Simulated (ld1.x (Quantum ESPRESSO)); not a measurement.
**Pd: generating and testing an ultrasoft potential**

Do these settings give a usable potential? It is generated, then checked for transferability, scattering, ghosts and hardness.

Method: ld1.x (Quantum ESPRESSO) 7.5, PBE, scalar-relativistic.

## (1) The design

Typed settings, in words:

```json
{
 "element": "palladium (Pd, Z = 46)",
 "type": "ultrasoft",
 "frozen core": "[Ar] 3d10",
 "valence charge": "18",
 "reference configuration": "4s2 4p6 4d9 5s1 5p0",
 "partial waves": "4s (bound): rcut 1.25, rcutus 1.55 bohr; 5s (bound): rcut 1.25, rcutus 1.55 bohr; 4p (bound): rcut 1.55, rcutus 1.65 bohr; 5p (bound, empty): rcut 1.55, rcutus 1.65 bohr; 4d (bound): rcut 0.95, rcutus 1.25 bohr; 4d channel at 1.6 Ry: rcut 0.95, rcutus 1.25 bohr",
 "local potential": "all-electron potential smoothed inside 1.10 bohr (lloc = -1)",
 "core correction": "Bessel-smoothed model core, default radius (core density twice the valence density)",
 "augmentation charge": "PSQ, radius 0.85 bohr"
}
```

An earlier all-electron run gives the scale for the radii.

All-electron outer shells of the reference configuration (PBE, scalar-relativistic, ld1.x):

```tsv
shell	level (eV)	outermost node (bohr)	outermost maximum (bohr)
3p	-519.61	0.15	0.34
3d	-329.06	–	0.28
4s	-88.72	0.45	0.85
4p	-54.47	0.46	0.91
4d	-6.69	0.45	1.09
5s	-4.35	1.15	2.58
5p	-0.79	1.30	3.89
```

## (2) The generation run

The input, Pd.in:

```
 &input
   title='Pd', zed=46., rel=1, dft='PBE', iswitch=3,
   config='[Kr] 4d9 5s1 5p0',
   nld=3, rlderiv=1.80, eminld=-9.0, emaxld=5.0, deld=0.04
 /
 &inputp
   pseudotype=3, tm=.true., lloc=-1, rcloc=1.10,
   nlcc=.true., new_core_ps=.true.,
   which_augfun='PSQ', rmatch_augfun=0.85,
   file_pseudopw='Pd.UPF', file_wfcaegen='ae.wfc', file_wfcncgen='nc.wfc', file_beta='beta', file_chi='chi', file_wfcusgen='us.wfc'
 /
6
4S  1  0   2.00   0.00  1.25  1.55  0.0
5S  2  0   1.00   0.00  1.25  1.55  0.0
4P  2  1   6.00   0.00  1.55  1.65  0.0
5P  3  1   0.00   0.00  1.55  1.65  0.0
4D  3  2   9.00   0.00  0.95  1.25  0.0
4D  3  2   0.00   1.60  0.95  1.25  0.0
 &test
   configts(1)='4s2 4p6 4d9 5s1 5p0'
 /
```

Started as:

```console
$ ld1.x < Pd.in > Pd.out
```

The output, Pd.out (without the banner and most projector matrices):

```text
     Program LD1 v.7.5
     --------------------------- All-electron run ----------------------------

     Pd
     scalar relativistic calculation

     atomic number is 46.00
     dft =PBE   lsd =0 sic =0 latt =0  beta=0.20 tr2=1.0E-14
     Exchange-correlation= PBE
                           (   1   4   3   4   0   0   0)
     mesh =1235 r(mesh) =  99.12271 a.u. xmin = -7.00 dx = 0.01250
     1 Ry =  13.60569312 eV, c = 137.03599908

     n l     nl                  e(Ry)          e(Ha)          e(eV)
     1 0     1S 1( 2.00)     -1776.4457      -888.2228    -24169.7750
     2 0     2S 1( 2.00)      -259.5848      -129.7924     -3531.8317
     2 1     2P 1( 6.00)      -232.7525      -116.3763     -3166.7593
     3 0     3S 1( 2.00)       -47.0098       -23.5049      -639.6006
     3 1     3P 1( 6.00)       -38.1904       -19.0952      -519.6063
     4 0     4S 1( 2.00)        -6.5205        -3.2603       -88.7165
     4 1     4P 1( 6.00)        -4.0033        -2.0017       -54.4680
     3 2     3D 1(10.00)       -24.1852       -12.0926      -329.0564
     4 2     4D 1( 9.00)        -0.4915        -0.2457        -6.6871
     5 0     5S 1( 1.00)        -0.3200        -0.1600        -4.3545
     5 1     5P 1( 0.00)        -0.0582        -0.0291        -0.7923

     final scf error:  9.9E-15 reached in  29 iterations

     Etot =  -10091.678206 Ry,   -5045.839103 Ha, -137304.276774 eV

     Ekin =   10467.731285 Ry,    5233.865643 Ha,  142420.739561 eV
     Encl =  -24375.668869 Ry,  -12187.834435 Ha, -331647.870304 eV
     Eh   =    4103.731275 Ry,    2051.865637 Ha,   55834.108385 eV
     Exc  =    -287.471897 Ry,    -143.735949 Ha,   -3911.254416 eV

     normalization and overlap integrals

     s(1S/1S) =  1.000000  <r> =   0.0319  <r2> =    0.0014  r(max) =   0.0207
     s(2S/2S) =  1.000000  <r> =   0.1383  <r2> =    0.0226  r(max) =   0.1175
     s(2P/2P) =  1.000000  <r> =   0.1206  <r2> =    0.0178  r(max) =   0.0938
     s(3S/3S) =  1.000000  <r> =   0.3793  <r2> =    0.1646  r(max) =   0.3401
     s(3P/3P) =  1.000000  <r> =   0.3787  <r2> =    0.1666  r(max) =   0.3358
     s(4S/4S) =  1.000000  <r> =   0.9448  <r2> =    1.0121  r(max) =   0.8469
     s(4P/4P) =  1.000000  <r> =   1.0397  <r2> =    1.2405  r(max) =   0.9129
     s(3D/3D) =  1.000000  <r> =   0.3576  <r2> =    0.1526  r(max) =   0.2819
     s(4D/4D) =  1.000000  <r> =   1.4987  <r2> =    2.8071  r(max) =   1.0875
     s(5S/5S) =  1.000000  <r> =   3.2327  <r2> =   12.1858  r(max) =   2.5763
     s(5P/5P) =  1.000000  <r> =   5.3274  <r2> =   34.5478  r(max) =   3.8917

     ------------------------ End of All-electron run ------------------------

     --------------------- Generating US pseudopotential ---------------------

      Generating local potential from pseudized AE potential:
      Matching radius rcloc =   1.1000

      Local pseudo, rcloc= 1.101 Estimated cut-off energy=    20.77 Ry

      Computing core charge for nlcc:

       r > 0.61 : true rho core
      Core charge pseudized with two Bessel functions
      Integrated core pseudo-charge :  17.07
      Wfc-us  4S rcutus= 1.563  Estimated cut-off energy=    22.68 Ry
      Wfc-us  5S rcutus= 1.563  Estimated cut-off energy=    45.77 Ry
      Wfc-us  4P rcutus= 1.643  Estimated cut-off energy=    31.57 Ry
      Wfc-us  5P rcutus= 1.643  Estimated cut-off energy=    57.99 Ry
      Wfc-us  4D rcutus= 1.248  Estimated cut-off energy=    72.30 Ry
      Wfc-us  4D rcutus= 1.248  Estimated cut-off energy=    78.01 Ry

     Q pseudized with Bessel functions
     Expected ecutrho=     515.9244 due to l1=  2   l2=  2

     ------------------- End of pseudopotential generation -------------------

     [... the all-electron block is printed once more ...]


     Computing logarithmic derivative in   1.80422
     Computing logarithmic derivative in   1.80422
     Computing the partial wave expansion
     R is outside the sphere for l=    0 j= 0.00
     R is outside the sphere for l=    0 j= 0.00
     R is outside the sphere for l=    1 j= 0.00
     R is outside the sphere for l=    1 j= 0.00
     R is outside the sphere for l=    2 j= 0.00
     R is outside the sphere for l=    2 j= 0.00

     ---------------------- Testing the pseudopotential ----------------------

     Pd
     scalar relativistic calculation

     atomic number is 46.00   valence charge is 18.00
     dft =PBE   lsd =0 sic =0 latt =0  beta=0.20 tr2=1.0E-14
     mesh =1235 r(mesh) =  99.12271 xmin = -7.00 dx = 0.01250

     n l     nl             e AE (Ry)        e PS (Ry)    De AE-PS (Ry)
     1 0     4S   1( 2.00)       -6.52055       -6.52052       -0.00002
     2 1     4P   1( 6.00)       -4.00332       -4.00330       -0.00002
     3 2     4D   1( 9.00)       -0.49149       -0.49148       -0.00001
     2 0     5S   1( 1.00)       -0.32005       -0.32004       -0.00001
     3 1     5P   1( 0.00)       -0.05823       -0.05823       -0.00000

     eps = 6.2E-15  iter =  6

     Etot =  -10091.678206 Ry,   -5045.839103 Ha, -137304.276774 eV
     Etotps =  -334.799817 Ry,    -167.399909 Ha,   -4555.183572 eV

     Ekin =      93.586210 Ry,      46.793105 Ha,    1273.305260 eV
     Encl =    -574.829703 Ry,    -287.414851 Ha,   -7820.956533 eV
     Ehrt =     220.886604 Ry,     110.443302 Ha,    3005.315343 eV
     Ecxc =    -107.792393 Ry,     -53.896197 Ha,   -1466.590226 eV
     (Ecc =     -78.871221 Ry,     -39.435611 Ha,   -1073.097631 eV)
     Epseu=      33.349465 Ry,      16.674732 Ha,     453.742584 eV

     ---------------------- End of pseudopotential test ----------------------
```

It took 1.9 s on 1 thread of Neoverse-V1, shared host. This counts the later configuration tests of the new file too.

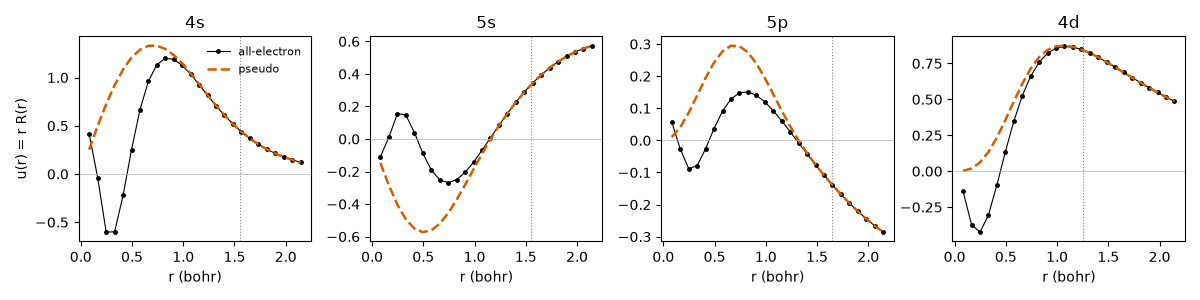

Bound waves of the atom and their pseudo partners (4s, 5s, 5p, 4d), with the matching radii dotted. The curves join 26 sampled radii, too few to resolve the innermost nodes.

## (3) Testing the new file in other configurations

The input, Pd.test.in:

```
 &input
   title='Pd', zed=46., rel=1, dft='PBE', iswitch=2,
   config='[Kr] 4d9 5s1 5p0'
 /
 &test
   file_pseudo='Pd.UPF', nconf=8,
   configts(1)='4s2 4p6 4d9 5s1 5p0',
   configts(2)='4s2 4p6 4d10 5s0 5p0',
   configts(3)='4s2 4p6 4d9 5s0 5p0',
   configts(4)='4s2 4p6 4d8 5s0 5p0',
   configts(5)='4s2 4p6 4d8 5s1 5p0',
   configts(6)='4s2 4p6 4d7 5s0 5p0',
   configts(7)='4s1 4p6 4d10 5s0 5p0',
   configts(8)='4s2 4p6 4d6 5s0 5p0'
 /
```

Started as:

```console
$ ld1.x < Pd.test.in > Pd.test.out
```

Pd.test.out, the pseudopotential blocks:

```text
     ---------------------- Testing the pseudopotential ----------------------

     Pd
     scalar relativistic calculation

     atomic number is 46.00   valence charge is 18.00
     dft =PBE   lsd =0 sic =0 latt =0  beta=0.20 tr2=1.0E-14
     mesh =1235 r(mesh) =  99.12271 xmin = -7.00 dx = 0.01250

     n l     nl             e AE (Ry)        e PS (Ry)    De AE-PS (Ry)
     1 0     4S   1( 2.00)       -6.52055       -6.52052       -0.00002
     2 1     4P   1( 6.00)       -4.00332       -4.00330       -0.00002
     3 2     4D   1( 9.00)       -0.49149       -0.49148       -0.00001
     2 0     5S   1( 1.00)       -0.32005       -0.32004       -0.00001
     3 1     5P   1( 0.00)       -0.05823       -0.05823       -0.00000

     eps = 6.2E-15  iter =  6

     Etot =  -10091.678207 Ry,   -5045.839103 Ha, -137304.276774 eV
     Etotps =  -334.799817 Ry,    -167.399909 Ha,   -4555.183572 eV

     Ekin =      93.586210 Ry,      46.793105 Ha,    1273.305260 eV
     Encl =    -574.829703 Ry,    -287.414851 Ha,   -7820.956533 eV
     Ehrt =     220.886604 Ry,     110.443302 Ha,    3005.315343 eV
     Ecxc =    -107.792393 Ry,     -53.896197 Ha,   -1466.590226 eV
     (Ecc =     -78.871221 Ry,     -39.435611 Ha,   -1073.097631 eV)
     Epseu=      33.349465 Ry,      16.674732 Ha,     453.742584 eV

     ---------------------- End of pseudopotential test ----------------------

     ---------------------- Testing the pseudopotential ----------------------

     Pd
     [...]
     n l     nl             e AE (Ry)        e PS (Ry)    De AE-PS (Ry)
     1 0     4S   1( 2.00)       -6.27173       -6.27200        0.00027
     2 1     4P   1( 6.00)       -3.76303       -3.76313        0.00010
     3 2     4D   1(10.00)       -0.29749       -0.29749        0.00000
     2 0     5S   1( 0.00)       -0.24415       -0.24410       -0.00004
     3 1     5P   1( 0.00)       -0.02302       -0.02303        0.00001

     eps = 5.6E-15  iter = 15

     Etot =  -10091.788518 Ry,   -5045.894259 Ha, -137305.777636 eV
     Etotps =  -334.910042 Ry,    -167.455021 Ha,   -4556.683253 eV
     dEtot_ae =      -0.110311 Ry
     dEtot_ps =      -0.110225 Ry,   Delta E=      -0.000087 Ry

     [...]
     ---------------------- End of pseudopotential test ----------------------

     ---------------------- Testing the pseudopotential ----------------------

     Pd
     [...]
     n l     nl             e AE (Ry)        e PS (Ry)    De AE-PS (Ry)
     1 0     4S   1( 2.00)       -7.10592       -7.10609        0.00017
     2 1     4P   1( 6.00)       -4.59111       -4.59116        0.00005
     3 2     4D   1( 9.00)       -1.07411       -1.07414        0.00003
     2 0     5S   1( 0.00)       -0.81158       -0.81157       -0.00001
     3 1     5P   1( 0.00)       -0.45944       -0.45944       -0.00000

     eps = 5.1E-15  iter = 11

     Etot =  -10091.118567 Ry,   -5045.559283 Ha, -137296.662487 eV
     Etotps =  -334.240071 Ry,    -167.120036 Ha,   -4547.567837 eV
     dEtot_ae =       0.559640 Ry
     dEtot_ps =       0.559746 Ry,   Delta E=      -0.000106 Ry

     [...]
     ---------------------- End of pseudopotential test ----------------------

     ---------------------- Testing the pseudopotential ----------------------

     Pd
     [...]
     n l     nl             e AE (Ry)        e PS (Ry)    De AE-PS (Ry)
     1 0     4S   1( 2.00)       -8.12019       -8.11977       -0.00042
     2 1     4P   1( 6.00)       -5.59285       -5.59241       -0.00045
     3 2     4D   1( 8.00)       -2.00839       -2.00827       -0.00012
     2 0     5S   1( 0.00)       -1.48819       -1.48823        0.00005
     3 1     5P   1( 0.00)       -1.03472       -1.03492        0.00020

     eps = 9.5E-15  iter = 15

     Etot =  -10089.588436 Ry,   -5044.794218 Ha, -137275.843995 eV
     Etotps =  -332.709864 Ry,    -166.354932 Ha,   -4526.748307 eV
     dEtot_ae =       2.089771 Ry
     dEtot_ps =       2.089953 Ry,   Delta E=      -0.000183 Ry

     [...]
     ---------------------- End of pseudopotential test ----------------------

     ---------------------- Testing the pseudopotential ----------------------

     Pd
     [...]
     n l     nl             e AE (Ry)        e PS (Ry)    De AE-PS (Ry)
     1 0     4S   1( 2.00)       -7.41999       -7.41945       -0.00054
     2 1     4P   1( 6.00)       -4.89225       -4.89184       -0.00041
     3 2     4D   1( 8.00)       -1.32086       -1.32068       -0.00017
     2 0     5S   1( 1.00)       -0.91525       -0.91527        0.00002
     3 1     5P   1( 0.00)       -0.53025       -0.53032        0.00006

     eps = 3.0E-15  iter = 21

     Etot =  -10090.785992 Ry,   -5045.392996 Ha, -137292.137578 eV
     Etotps =  -333.907650 Ry,    -166.953825 Ha,   -4543.045015 eV
     dEtot_ae =       0.892214 Ry
     dEtot_ps =       0.892168 Ry,   Delta E=       0.000047 Ry

     [...]
     ---------------------- End of pseudopotential test ----------------------

     ---------------------- Testing the pseudopotential ----------------------

     Pd
     [...]
     n l     nl             e AE (Ry)        e PS (Ry)    De AE-PS (Ry)
     1 0     4S   1( 2.00)       -9.26640       -9.26451       -0.00189
     2 1     4P   1( 6.00)       -6.72078       -6.71906       -0.00172
     3 2     4D   1( 7.00)       -3.06040       -3.05961       -0.00079
     2 0     5S   1( 0.00)       -2.24747       -2.24750        0.00003
     3 1     5P   1( 0.00)       -1.70442       -1.70531        0.00089

     eps = 7.0E-15  iter = 15

     Etot =  -10087.063043 Ry,   -5043.531521 Ha, -137241.484272 eV
     Etotps =  -330.184624 Ry,    -165.092312 Ha,   -4492.390662 eV
     dEtot_ae =       4.615164 Ry
     dEtot_ps =       4.615194 Ry,   Delta E=      -0.000030 Ry

     [...]
     ---------------------- End of pseudopotential test ----------------------

     ---------------------- Testing the pseudopotential ----------------------

     Pd
     [...]
     n l     nl             e AE (Ry)        e PS (Ry)    De AE-PS (Ry)
     1 0     4S   1( 1.00)       -7.23603       -7.23434       -0.00169
     2 1     4P   1( 6.00)       -4.70517       -4.70352       -0.00166
     3 2     4D   1(10.00)       -1.14341       -1.14314       -0.00026
     2 0     5S   1( 0.00)       -0.81761       -0.81779        0.00017
     3 1     5P   1( 0.00)       -0.46027       -0.46035        0.00008

     eps = 7.6E-17  iter = 12

     Etot =  -10085.058427 Ry,   -5042.529214 Ha, -137214.210087 eV
     Etotps =  -328.178110 Ry,    -164.089055 Ha,   -4465.090656 eV
     dEtot_ae =       6.619779 Ry
     dEtot_ps =       6.621707 Ry,   Delta E=      -0.001928 Ry

     [...]
     ---------------------- End of pseudopotential test ----------------------

     ---------------------- Testing the pseudopotential ----------------------

     Pd
     [...]
     n l     nl             e AE (Ry)        e PS (Ry)    De AE-PS (Ry)
     1 0     4S   1( 2.00)      -10.51819      -10.51354       -0.00465
     2 1     4P   1( 6.00)       -7.94944       -7.94533       -0.00411
     3 2     4D   1( 6.00)       -4.20893       -4.20654       -0.00239
     2 0     5S   1( 0.00)       -3.07584       -3.07563       -0.00021
     3 1     5P   1( 0.00)       -2.45090       -2.45347        0.00257

     eps = 3.5E-15  iter = 12

     Etot =  -10083.436205 Ry,   -5041.718103 Ha, -137192.138636 eV
     Etotps =  -326.558845 Ry,    -163.279422 Ha,   -4443.059426 eV
     dEtot_ae =       8.242001 Ry
     dEtot_ps =       8.240973 Ry,   Delta E=       0.001028 Ry

     [...]
     ---------------------- End of pseudopotential test ----------------------
```

The tests as a table, with energies relative to 4s2 4p6 4d9 5s1 5p0.

```csv
valence configuration,charge,ΔE all-electron (eV),error AE − PS (meV)
4s2 4p6 4d10 5s0 5p0,0,-1.501,-1.2
4s2 4p6 4d9 5s0 5p0,+1,7.614,-1.4
4s2 4p6 4d8 5s0 5p0,+2,28.433,-2.5
4s2 4p6 4d8 5s1 5p0,+1,12.139,+0.6
4s2 4p6 4d7 5s0 5p0,+3,62.793,-0.4
4s1 4p6 4d10 5s0 5p0,+1,90.067,-26
4s2 4p6 4d6 5s0 5p0,+4,112.138,+14
```

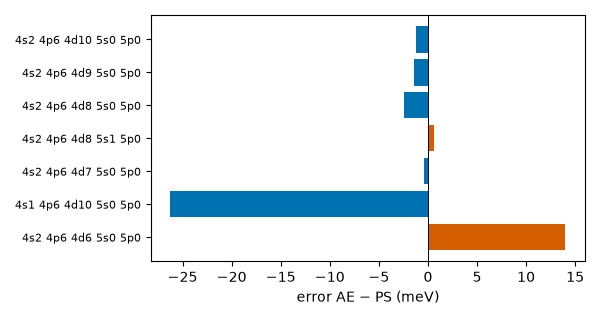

Error of the potential in each test configuration.

## (4) Logarithmic derivatives

Taken from the files of the generation run. The phase is arctan(r·u′/u) with u = r·R, unwrapped, with energies in Ry. A pole is an energy at which the radial function vanishes at the test radius. The pseudo phase is shifted by a multiple of π to meet the all-electron one at the reference energy. Levels narrower than the energy grid can be missing from the poles. Left out: p, where the overlap operator is not positive , so their phases aren't trusted. The last column is the largest difference on the grid between −1 and +1 Ry.

| channel | radius (bohr) | reference (Ry) | poles AE | poles PS | window around the reference with phases within 0.05 rad (Ry) | largest difference near zero (rad) |
| --- | --- | --- | --- | --- | --- | --- |
| s | 1.80 | -0.32 | -6.18 | -6.18, 3.13 | below 3.0 | 0.000 |
| d | 1.80 | -0.49 | 0.99 | 0.99 | the whole range | 0.000 |

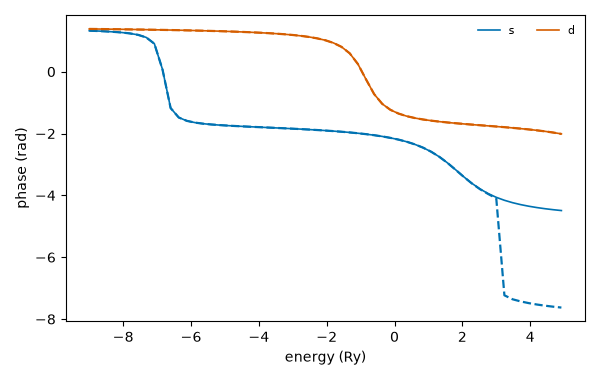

Phases by channel: all-electron solid, pseudo dashed.

## (5) Cutoff and ghost test in a Bessel basis

A separate test, outside the generator: the pseudo-atom's Hamiltonian at the reference potential is diagonalised in spherical Bessel functions j_l(qr) that vanish at 20 bohr, with q² up to the cutoff.

No cutoffs are read. The overlap operator is not positive in p (lowest eigenvalue -0.121), so the test is not defined there. The ghost test is not conclusive.

## (6) Summary of results

| quantity | value |
| --- | --- |
| cutoffs | not determined |
| bound ghosts | not determined |
| largest test error (AE − PS) | -26 meV, for 4s1 4p6 4d10 5s0 5p0 |
| largest phase difference near zero energy, channels read | 0.000 rad |
| lowest eigenvalue of the overlap (Bessel basis) | -0.121 (p) |
| density cutoff estimated by the generator | 516 Ry |

In words: The overlap operator is not positive definite in p, so a plane-wave run would break down once the basis is large enough. By total energies transferability is fair: the largest error is 26 meV on 90.1 eV, for 4s1 4p6 4d10 5s0 5p0. That test lies far up in energy; among those under 40 eV, nearer to bonding, the largest error is 2.5 meV. No cutoffs are read. Ghosts could not be judged. Near zero energy the phases of the channels with partial waves that could be evaluated agree within 0.001 rad. These are tests on the free atom; a crystal test is still owed.
